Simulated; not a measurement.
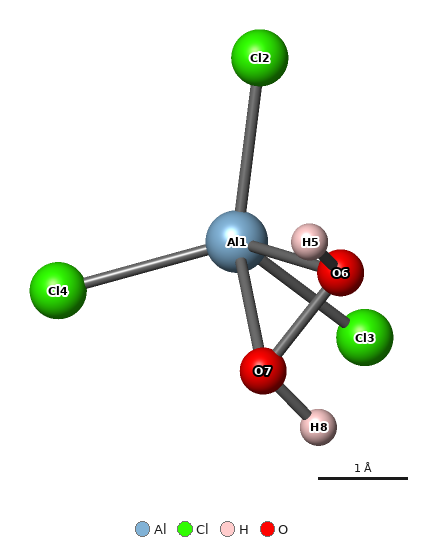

Figure 1. The starting structure (ball-and-stick view, seen at a tilt; atoms are numbered from 1 in the order of the input). Sticks mark near contacts. Bond lengths as drawn: Al–Cl 2.11 to 2.12 Å, Al–O 2.23 to 2.26 Å, H–O 0.97 to 0.98 Å and O–O 1.44 Å.

**Run report: AlH₂Cl₃O₂, molecular dynamics (part 1 of 5)**

AlH₂Cl₃O₂, computed with RKS PBE0-D4/def2-SVP.

It belongs to a series of runs on one base structure; here: dynamics from the highest image of the converged band. Figures and captions count atoms from 1; the log counts them from 0 in places.

### Log
```
Engine: dft, x86_64-unknown-linux-gnu
Functional definition: PBE0
  parameter a = 0.25
  parameter kappa = 0.804
  parameter beta = 0.06672455060314922
  exchange = (1 - a)*pbe_x(kappa = kappa, mu = beta*pi^2/3) + a*exact_x
  correlation = pbe_c(beta = beta)
1077 factors; integrals over basis functions are off by at most 2.6e-4 eV
mean field evaluation 1: about -48256.4486 eV, gradient 3.0e1 eV
mean field evaluation 2: about -48256.8252 eV, gradient 2.7e1 eV
mean field evaluation 4: about -48258.2669 eV, gradient 5.3e-1 eV
mean field evaluation 8: about -48258.2693 eV, gradient 9.8e-2 eV
mean field evaluation 16: about -48258.2694 eV, gradient 1.2e-5 eV
mean field -48258.26936706 eV, -1773.4586886098 hartree, gradient 1.2e-5 eV, S^2 0.000000; 0 other end points of the search recorded, 0 dependent functions left out
the calculation of the forces begins
reference -48258.26939351 eV, -1773.4586895818 hartree; 41, 41 occupied and 69, 69 virtual orbitals, 1077 factors
md step     0: t =     0.00 fs  T =   100.0 K  F+E_penalty+E_count = -48258.50095840 eV  E_kin = 0.077556 eV  conserved = -48258.42340240 eV  (26 SCF iters)
these checks for a lower state are left out or cut short: starts, cluster_reference, orbital_swaps, neighbouring_geometries, increment
1077 factors; integrals over basis functions are off by at most 2.6e-4 eV
mean field -48258.26861347 eV, -1773.4586609157 hartree, gradient 6.7e-6 eV, S^2 0.000000; 0 other end points of the search recorded, 0 dependent functions left out
the calculation of the forces begins
reference -48258.26863993 eV, -1773.4586618880 hartree; 41, 41 occupied and 69, 69 virtual orbitals, 1077 factors
md step     1: t =     0.50 fs  T =    99.0 K  F+E_penalty+E_count = -48258.50015907 eV  E_kin = 0.076774 eV  conserved = -48258.42338458 eV  (24 SCF iters)
[... from here on the SCF iterations and repeated set-up lines of each step are left out, up to the last step ...]
md step     2: t =     1.00 fs  T =    96.3 K  F+E_penalty+E_count = -48258.49802784 eV  E_kin = 0.074687 eV  conserved = -48258.42334064 eV  (24 SCF iters)
md step     3: t =     1.50 fs  T =    92.8 K  F+E_penalty+E_count = -48258.49524910 eV  E_kin = 0.071958 eV  conserved = -48258.42329115 eV  (24 SCF iters)
md step     4: t =     2.00 fs  T =    89.4 K  F+E_penalty+E_count = -48258.49259791 eV  E_kin = 0.069341 eV  conserved = -48258.42325676 eV  (23 SCF iters)
md step     5: t =     2.50 fs  T =    86.9 K  F+E_penalty+E_count = -48258.49061502 eV  E_kin = 0.067365 eV  conserved = -48258.42325044 eV  (23 SCF iters)
md step     6: t =     3.00 fs  T =    85.3 K  F+E_penalty+E_count = -48258.48940068 eV  E_kin = 0.066127 eV  conserved = -48258.42327342 eV  (23 SCF iters)
md step     7: t =     3.50 fs  T =    84.2 K  F+E_penalty+E_count = -48258.48859506 eV  E_kin = 0.065280 eV  conserved = -48258.42331493 eV  (23 SCF iters)
md step     8: t =     4.00 fs  T =    82.8 K  F+E_penalty+E_count = -48258.48755059 eV  E_kin = 0.064195 eV  conserved = -48258.42335538 eV  (23 SCF iters)
md step     9: t =     4.50 fs  T =    80.3 K  F+E_penalty+E_count = -48258.48564023 eV  E_kin = 0.062267 eV  conserved = -48258.42337363 eV  (23 SCF iters)
md step    10: t =     5.00 fs  T =    76.4 K  F+E_penalty+E_count = -48258.48258572 eV  E_kin = 0.059229 eV  conserved = -48258.42335698 eV  (23 SCF iters)
md step    11: t =     5.50 fs  T =    71.4 K  F+E_penalty+E_count = -48258.47865195 eV  E_kin = 0.055343 eV  conserved = -48258.42330912 eV  (23 SCF iters)
md step    12: t =     6.00 fs  T =    66.2 K  F+E_penalty+E_count = -48258.47458207 eV  E_kin = 0.051330 eV  conserved = -48258.42325167 eV  (24 SCF iters)
md step    13: t =     6.50 fs  T =    62.0 K  F+E_penalty+E_count = -48258.47126148 eV  E_kin = 0.048047 eV  conserved = -48258.42321407 eV  (24 SCF iters)
md step    14: t =     7.00 fs  T =    59.4 K  F+E_penalty+E_count = -48258.46926796 eV  E_kin = 0.046052 eV  conserved = -48258.42321631 eV  (24 SCF iters)
md step    15: t =     7.50 fs  T =    58.4 K  F+E_penalty+E_count = -48258.46856848 eV  E_kin = 0.045312 eV  conserved = -48258.42325609 eV  (23 SCF iters)
md step    16: t =     8.00 fs  T =    58.3 K  F+E_penalty+E_count = -48258.46855354 eV  E_kin = 0.045243 eV  conserved = -48258.42331040 eV  (23 SCF iters)
md step    17: t =     8.50 fs  T =    58.1 K  F+E_penalty+E_count = -48258.46838598 eV  E_kin = 0.045036 eV  conserved = -48258.42335019 eV  (23 SCF iters)
md step    18: t =     9.00 fs  T =    56.8 K  F+E_penalty+E_count = -48258.46744581 eV  E_kin = 0.044089 eV  conserved = -48258.42335687 eV  (23 SCF iters)
md step    19: t =     9.50 fs  T =    54.5 K  F+E_penalty+E_count = -48258.46562050 eV  E_kin = 0.042290 eV  conserved = -48258.42333029 eV  (23 SCF iters)
md step    20: t =    10.00 fs  T =    51.6 K  F+E_penalty+E_count = -48258.46331529 eV  E_kin = 0.040030 eV  conserved = -48258.42328552 eV  (23 SCF iters)
md step    21: t =    10.50 fs  T =    49.0 K  F+E_penalty+E_count = -48258.46122313 eV  E_kin = 0.037979 eV  conserved = -48258.42324406 eV  (23 SCF iters)
md step    22: t =    11.00 fs  T =    47.4 K  F+E_penalty+E_count = -48258.45999044 eV  E_kin = 0.036766 eV  conserved = -48258.42322419 eV  (26 SCF iters)
md step    23: t =    11.50 fs  T =    47.3 K  F+E_penalty+E_count = -48258.45992749 eV  E_kin = 0.036693 eV  conserved = -48258.42323473 eV  (22 SCF iters)
md step    24: t =    12.00 fs  T =    48.5 K  F+E_penalty+E_count = -48258.46086856 eV  E_kin = 0.037596 eV  conserved = -48258.42327227 eV  (23 SCF iters)
md step    25: t =    12.50 fs  T =    50.2 K  F+E_penalty+E_count = -48258.46222773 eV  E_kin = 0.038906 eV  conserved = -48258.42332183 eV  (23 SCF iters)
md step    26: t =    13.00 fs  T =    51.4 K  F+E_penalty+E_count = -48258.46323509 eV  E_kin = 0.039873 eV  conserved = -48258.42336203 eV  (23 SCF iters)
md step    27: t =    13.50 fs  T =    51.4 K  F+E_penalty+E_count = -48258.46327324 eV  E_kin = 0.039900 eV  conserved = -48258.42337325 eV  (23 SCF iters)
md step    28: t =    14.00 fs  T =    50.1 K  F+E_penalty+E_count = -48258.46217945 eV  E_kin = 0.038832 eV  conserved = -48258.42334777 eV  (23 SCF iters)
md step    29: t =    14.50 fs  T =    47.8 K  F+E_penalty+E_count = -48258.46035835 eV  E_kin = 0.037062 eV  conserved = -48258.42329651 eV  (23 SCF iters)
md step    30: t =    15.00 fs  T =    45.6 K  F+E_penalty+E_count = -48258.45860865 eV  E_kin = 0.035363 eV  conserved = -48258.42324545 eV  (23 SCF iters)
md step    31: t =    15.50 fs  T =    44.5 K  F+E_penalty+E_count = -48258.45771784 eV  E_kin = 0.034495 eV  conserved = -48258.42322279 eV  (22 SCF iters)
md step    32: t =    16.00 fs  T =    44.9 K  F+E_penalty+E_count = -48258.45803421 eV  E_kin = 0.034793 eV  conserved = -48258.42324112 eV  (24 SCF iters)
md step    33: t =    16.50 fs  T =    46.4 K  F+E_penalty+E_count = -48258.45927643 eV  E_kin = 0.035987 eV  conserved = -48258.42328925 eV  (24 SCF iters)
md step    34: t =    17.00 fs  T =    48.2 K  F+E_penalty+E_count = -48258.46070098 eV  E_kin = 0.037361 eV  conserved = -48258.42334001 eV  (24 SCF iters)
md step    35: t =    17.50 fs  T =    49.2 K  F+E_penalty+E_count = -48258.46151648 eV  E_kin = 0.038150 eV  conserved = -48258.42336693 eV  (24 SCF iters)
md step    36: t =    18.00 fs  T =    48.9 K  F+E_penalty+E_count = -48258.46129254 eV  E_kin = 0.037934 eV  conserved = -48258.42335831 eV  (24 SCF iters)
md step    37: t =    18.50 fs  T =    47.5 K  F+E_penalty+E_count = -48258.46014725 eV  E_kin = 0.036827 eV  conserved = -48258.42332045 eV  (24 SCF iters)
md step    38: t =    19.00 fs  T =    45.6 K  F+E_penalty+E_count = -48258.45865518 eV  E_kin = 0.035383 eV  conserved = -48258.42327233 eV  (24 SCF iters)
md step    39: t =    19.50 fs  T =    44.3 K  F+E_penalty+E_count = -48258.45755988 eV  E_kin = 0.034325 eV  conserved = -48258.42323492 eV  (24 SCF iters)
md step    40: t =    20.00 fs  T =    44.1 K  F+E_penalty+E_count = -48258.45744342 eV  E_kin = 0.034220 eV  conserved = -48258.42322342 eV  (24 SCF iters)
md step    41: t =    20.50 fs  T =    45.4 K  F+E_penalty+E_count = -48258.45848516 eV  E_kin = 0.035243 eV  conserved = -48258.42324214 eV  (24 SCF iters)
md step    42: t =    21.00 fs  T =    47.8 K  F+E_penalty+E_count = -48258.46039293 eV  E_kin = 0.037110 eV  conserved = -48258.42328319 eV  (24 SCF iters)
md step    43: t =    21.50 fs  T =    50.5 K  F+E_penalty+E_count = -48258.46252844 eV  E_kin = 0.039200 eV  conserved = -48258.42332884 eV  (24 SCF iters)
md step    44: t =    22.00 fs  T =    52.6 K  F+E_penalty+E_count = -48258.46418675 eV  E_kin = 0.040829 eV  conserved = -48258.42335773 eV  (24 SCF iters)
md step    45: t =    22.50 fs  T =    53.6 K  F+E_penalty+E_count = -48258.46492924 eV  E_kin = 0.041575 eV  conserved = -48258.42335406 eV  (27 SCF iters)
md step    46: t =    23.00 fs  T =    53.5 K  F+E_penalty+E_count = -48258.46482383 eV  E_kin = 0.041507 eV  conserved = -48258.42331681 eV  (24 SCF iters)
md step    47: t =    23.50 fs  T =    53.1 K  F+E_penalty+E_count = -48258.46445379 eV  E_kin = 0.041191 eV  conserved = -48258.42326312 eV  (24 SCF iters)
md step    48: t =    24.00 fs  T =    53.4 K  F+E_penalty+E_count = -48258.46464896 eV  E_kin = 0.041428 eV  conserved = -48258.42322117 eV  (23 SCF iters)
md step    49: t =    24.50 fs  T =    55.2 K  F+E_penalty+E_count = -48258.46605399 eV  E_kin = 0.042840 eV  conserved = -48258.42321424 eV  (24 SCF iters)
md step    50: t =    25.00 fs  T =    58.7 K  F+E_penalty+E_count = -48258.46877498 eV  E_kin = 0.045529 eV  conserved = -48258.42324609 eV  (24 SCF iters)
md step    51: t =    25.50 fs  T =    63.2 K  F+E_penalty+E_count = -48258.47232304 eV  E_kin = 0.049024 eV  conserved = -48258.42329856 eV  (23 SCF iters)
md step    52: t =    26.00 fs  T =    67.8 K  F+E_penalty+E_count = -48258.47588948 eV  E_kin = 0.052546 eV  conserved = -48258.42334353 eV  (23 SCF iters)
md step    53: t =    26.50 fs  T =    71.5 K  F+E_penalty+E_count = -48258.47877681 eV  E_kin = 0.055418 eV  conserved = -48258.42335914 eV  (23 SCF iters)
md step    54: t =    27.00 fs  T =    74.0 K  F+E_penalty+E_count = -48258.48073604 eV  E_kin = 0.057395 eV  conserved = -48258.42334058 eV  (23 SCF iters)
md step    55: t =    27.50 fs  T =    75.8 K  F+E_penalty+E_count = -48258.48204869 eV  E_kin = 0.058749 eV  conserved = -48258.42329933 eV  (23 SCF iters)
md step    56: t =    28.00 fs  T =    77.5 K  F+E_penalty+E_count = -48258.48335431 eV  E_kin = 0.060099 eV  conserved = -48258.42325547 eV  (24 SCF iters)
md step    57: t =    28.50 fs  T =    80.1 K  F+E_penalty+E_count = -48258.48533805 eV  E_kin = 0.062110 eV  conserved = -48258.42322845 eV  (23 SCF iters)
md step    58: t =    29.00 fs  T =    84.1 K  F+E_penalty+E_count = -48258.48842343 eV  E_kin = 0.065193 eV  conserved = -48258.42322999 eV  (23 SCF iters)
md step    59: t =    29.50 fs  T =    89.4 K  F+E_penalty+E_count = -48258.49258571 eV  E_kin = 0.069325 eV  conserved = -48258.42326044 eV  (23 SCF iters)
md step    60: t =    30.00 fs  T =    95.5 K  F+E_penalty+E_count = -48258.49734641 eV  E_kin = 0.074038 eV  conserved = -48258.42330849 eV  (23 SCF iters)
md step    61: t =    30.50 fs  T =   101.3 K  F+E_penalty+E_count = -48258.50195208 eV  E_kin = 0.078597 eV  conserved = -48258.42335485 eV  (24 SCF iters)
md step    62: t =    31.00 fs  T =   106.1 K  F+E_penalty+E_count = -48258.50567995 eV  E_kin = 0.082301 eV  conserved = -48258.42337895 eV  (23 SCF iters)
md step    63: t =    31.50 fs  T =   109.3 K  F+E_penalty+E_count = -48258.50815712 eV  E_kin = 0.084789 eV  conserved = -48258.42336862 eV  (28 SCF iters)
md step    64: t =    32.00 fs  T =   111.2 K  F+E_penalty+E_count = -48258.50954433 eV  E_kin = 0.086216 eV  conserved = -48258.42332802 eV  (28 SCF iters)
md step    65: t =    32.50 fs  T =   112.4 K  F+E_penalty+E_count = -48258.51046567 eV  E_kin = 0.087187 eV  conserved = -48258.42327834 eV  (24 SCF iters)
md step    66: t =    33.00 fs  T =   114.0 K  F+E_penalty+E_count = -48258.51168067 eV  E_kin = 0.088433 eV  conserved = -48258.42324761 eV  (24 SCF iters)
md step    67: t =    33.50 fs  T =   116.6 K  F+E_penalty+E_count = -48258.51365756 eV  E_kin = 0.090403 eV  conserved = -48258.42325409 eV  (24 SCF iters)
md step    68: t =    34.00 fs  T =   119.9 K  F+E_penalty+E_count = -48258.51629732 eV  E_kin = 0.093003 eV  conserved = -48258.42329443 eV  (25 SCF iters)
md step    69: t =    34.50 fs  T =   123.3 K  F+E_penalty+E_count = -48258.51898406 eV  E_kin = 0.095638 eV  conserved = -48258.42334594 eV  (24 SCF iters)
md step    70: t =    35.00 fs  T =   125.8 K  F+E_penalty+E_count = -48258.52092863 eV  E_kin = 0.097548 eV  conserved = -48258.42338098 eV  (28 SCF iters)
md step    71: t =    35.50 fs  T =   126.6 K  F+E_penalty+E_count = -48258.52159191 eV  E_kin = 0.098209 eV  conserved = -48258.42338241 eV  (28 SCF iters)
md step    72: t =    36.00 fs  T =   125.8 K  F+E_penalty+E_count = -48258.52095164 eV  E_kin = 0.097601 eV  conserved = -48258.42335077 eV  (27 SCF iters)
md step    73: t =    36.50 fs  T =   124.0 K  F+E_penalty+E_count = -48258.51949973 eV  E_kin = 0.096198 eV  conserved = -48258.42330125 eV  (24 SCF iters)
md step    74: t =    37.00 fs  T =   122.2 K  F+E_penalty+E_count = -48258.51801098 eV  E_kin = 0.094756 eV  conserved = -48258.42325475 eV  (24 SCF iters)
md step    75: t =    37.50 fs  T =   121.2 K  F+E_penalty+E_count = -48258.51721612 eV  E_kin = 0.093987 eV  conserved = -48258.42322915 eV  (24 SCF iters)
md step    76: t =    38.00 fs  T =   121.6 K  F+E_penalty+E_count = -48258.51751888 eV  E_kin = 0.094286 eV  conserved = -48258.42323311 eV  (24 SCF iters)
md step    77: t =    38.50 fs  T =   123.3 K  F+E_penalty+E_count = -48258.51885808 eV  E_kin = 0.095594 eV  conserved = -48258.42326371 eV  (23 SCF iters)
md step    78: t =    39.00 fs  T =   125.7 K  F+E_penalty+E_count = -48258.52075736 eV  E_kin = 0.097451 eV  conserved = -48258.42330656 eV  (22 SCF iters)
md step    79: t =    39.50 fs  T =   127.9 K  F+E_penalty+E_count = -48258.52255018 eV  E_kin = 0.099209 eV  conserved = -48258.42334127 eV  (24 SCF iters)
md step    80: t =    40.00 fs  T =   129.4 K  F+E_penalty+E_count = -48258.52370189 eV  E_kin = 0.100353 eV  conserved = -48258.42334903 eV  (24 SCF iters)
md step    81: t =    40.50 fs  T =   129.9 K  F+E_penalty+E_count = -48258.52409995 eV  E_kin = 0.100778 eV  conserved = -48258.42332233 eV  (23 SCF iters)
md step    82: t =    41.00 fs  T =   130.1 K  F+E_penalty+E_count = -48258.52416272 eV  E_kin = 0.100891 eV  conserved = -48258.42327170 eV  (23 SCF iters)
md step    83: t =    41.50 fs  T =   130.8 K  F+E_penalty+E_count = -48258.52467324 eV  E_kin = 0.101451 eV  conserved = -48258.42322240 eV  (23 SCF iters)
md step    84: t =    42.00 fs  T =   133.0 K  F+E_penalty+E_count = -48258.52638912 eV  E_kin = 0.103188 eV  conserved = -48258.42320138 eV  (23 SCF iters)
md step    85: t =    42.50 fs  T =   137.2 K  F+E_penalty+E_count = -48258.52963179 eV  E_kin = 0.106411 eV  conserved = -48258.42322069 eV  (23 SCF iters)
md step    86: t =    43.00 fs  T =   142.9 K  F+E_penalty+E_count = -48258.53410366 eV  E_kin = 0.110834 eV  conserved = -48258.42326965 eV  (23 SCF iters)
md step    87: t =    43.50 fs  T =   149.2 K  F+E_penalty+E_count = -48258.53904939 eV  E_kin = 0.115727 eV  conserved = -48258.42332193 eV  (24 SCF iters)
md step    88: t =    44.00 fs  T =   155.1 K  F+E_penalty+E_count = -48258.54365629 eV  E_kin = 0.120304 eV  conserved = -48258.42335185 eV  (23 SCF iters)
md step    89: t =    44.50 fs  T =   160.0 K  F+E_penalty+E_count = -48258.54745106 eV  E_kin = 0.124104 eV  conserved = -48258.42334740 eV  (26 SCF iters)
md step    90: t =    45.00 fs  T =   164.0 K  F+E_penalty+E_count = -48258.55048805 eV  E_kin = 0.127173 eV  conserved = -48258.42331462 eV  (24 SCF iters)
md step    91: t =    45.50 fs  T =   167.6 K  F+E_penalty+E_count = -48258.55326710 eV  E_kin = 0.129996 eV  conserved = -48258.42327097 eV  (24 SCF iters)
md step    92: t =    46.00 fs  T =   171.8 K  F+E_penalty+E_count = -48258.55646459 eV  E_kin = 0.133228 eV  conserved = -48258.42323649 eV  (24 SCF iters)
md step    93: t =    46.50 fs  T =   177.2 K  F+E_penalty+E_count = -48258.56061740 eV  E_kin = 0.137391 eV  conserved = -48258.42322622 eV  (24 SCF iters)
md step    94: t =    47.00 fs  T =   183.9 K  F+E_penalty+E_count = -48258.56588659 eV  E_kin = 0.142642 eV  conserved = -48258.42324484 eV  (24 SCF iters)
md step    95: t =    47.50 fs  T =   191.7 K  F+E_penalty+E_count = -48258.57198281 eV  E_kin = 0.148697 eV  conserved = -48258.42328542 eV  (24 SCF iters)
md step    96: t =    48.00 fs  T =   199.8 K  F+E_penalty+E_count = -48258.57827649 eV  E_kin = 0.154945 eV  conserved = -48258.42333139 eV  (24 SCF iters)
md step    97: t =    48.50 fs  T =   207.2 K  F+E_penalty+E_count = -48258.58405973 eV  E_kin = 0.160698 eV  conserved = -48258.42336214 eV  (24 SCF iters)
md step    98: t =    49.00 fs  T =   213.4 K  F+E_penalty+E_count = -48258.58886779 eV  E_kin = 0.165506 eV  conserved = -48258.42336174 eV  (28 SCF iters)
md step    99: t =    49.50 fs  T =   218.4 K  F+E_penalty+E_count = -48258.59272136 eV  E_kin = 0.169393 eV  conserved = -48258.42332818 eV  (24 SCF iters)
md step   100: t =    50.00 fs  T =   222.9 K  F+E_penalty+E_count = -48258.59615141 eV  E_kin = 0.172874 eV  conserved = -48258.42327702 eV  (24 SCF iters)
md step   101: t =    50.50 fs  T =   227.9 K  F+E_penalty+E_count = -48258.59995343 eV  E_kin = 0.176718 eV  conserved = -48258.42323544 eV  (24 SCF iters)
md step   102: t =    51.00 fs  T =   234.1 K  F+E_penalty+E_count = -48258.60477002 eV  E_kin = 0.181543 eV  conserved = -48258.42322689 eV  (24 SCF iters)
md step   103: t =    51.50 fs  T =   241.7 K  F+E_penalty+E_count = -48258.61073357 eV  E_kin = 0.187477 eV  conserved = -48258.42325686 eV  (24 SCF iters)
md step   104: t =    52.00 fs  T =   250.2 K  F+E_penalty+E_count = -48258.61738705 eV  E_kin = 0.194078 eV  conserved = -48258.42330860 eV  (24 SCF iters)
md step   105: t =    52.50 fs  T =   258.6 K  F+E_penalty+E_count = -48258.62393527 eV  E_kin = 0.200581 eV  conserved = -48258.42335468 eV  (24 SCF iters)
md step   106: t =    53.00 fs  T =   266.0 K  F+E_penalty+E_count = -48258.62966450 eV  E_kin = 0.206292 eV  conserved = -48258.42337292 eV  (27 SCF iters)
md step   107: t =    53.50 fs  T =   272.0 K  F+E_penalty+E_count = -48258.63428743 eV  E_kin = 0.210930 eV  conserved = -48258.42335694 eV  (28 SCF iters)
md step   108: t =    54.00 fs  T =   276.9 K  F+E_penalty+E_count = -48258.63804755 eV  E_kin = 0.214731 eV  conserved = -48258.42331679 eV  (28 SCF iters)
md step   109: t =    54.50 fs  T =   281.5 K  F+E_penalty+E_count = -48258.64157012 eV  E_kin = 0.218299 eV  conserved = -48258.42327159 eV  (24 SCF iters)
md step   110: t =    55.00 fs  T =   286.7 K  F+E_penalty+E_count = -48258.64556525 eV  E_kin = 0.222325 eV  conserved = -48258.42324061 eV  (24 SCF iters)
md step   111: t =    55.50 fs  T =   293.1 K  F+E_penalty+E_count = -48258.65052309 eV  E_kin = 0.227287 eV  conserved = -48258.42323633 eV  (26 SCF iters)
md step   112: t =    56.00 fs  T =   300.8 K  F+E_penalty+E_count = -48258.65651595 eV  E_kin = 0.233256 eV  conserved = -48258.42326032 eV  (24 SCF iters)
md step   113: t =    56.50 fs  T =   309.3 K  F+E_penalty+E_count = -48258.66317333 eV  E_kin = 0.239871 eV  conserved = -48258.42330270 eV  (24 SCF iters)
md step   114: t =    57.00 fs  T =   317.8 K  F+E_penalty+E_count = -48258.66983969 eV  E_kin = 0.246495 eV  conserved = -48258.42334493 eV  (28 SCF iters)
md step   115: t =    57.50 fs  T =   325.6 K  F+E_penalty+E_count = -48258.67586708 eV  E_kin = 0.252501 eV  conserved = -48258.42336643 eV  (27 SCF iters)
md step   116: t =    58.00 fs  T =   332.1 K  F+E_penalty+E_count = -48258.68093455 eV  E_kin = 0.257580 eV  conserved = -48258.42335410 eV  (28 SCF iters)
md step   117: t =    58.50 fs  T =   337.7 K  F+E_penalty+E_count = -48258.68524570 eV  E_kin = 0.261935 eV  conserved = -48258.42331084 eV  (28 SCF iters)
md step   118: t =    59.00 fs  T =   343.3 K  F+E_penalty+E_count = -48258.68947708 eV  E_kin = 0.266220 eV  conserved = -48258.42325707 eV  (28 SCF iters)
md step   119: t =    59.50 fs  T =   349.7 K  F+E_penalty+E_count = -48258.69446064 eV  E_kin = 0.271239 eV  conserved = -48258.42322128 eV  (24 SCF iters)
md step   120: t =    60.00 fs  T =   357.8 K  F+E_penalty+E_count = -48258.70074855 eV  E_kin = 0.277525 eV  conserved = -48258.42322329 eV  (24 SCF iters)
```

Time and hardware: the PBE0-D4/def2-SVP dynamics run behind this (8 atoms in its input) took 5.1 min of wall time on 2 threads of Intel Xeon 6975P-C (Granite Rapids), with a peak memory of 0.3 GiB. The command was `dft run input.yaml --threads 2 --pin off --max-ram 3072MiB --backend cpu --events-out ev --progress --plain --runs-dir out`. The host was shared, so the time is rough. The program was a development build.
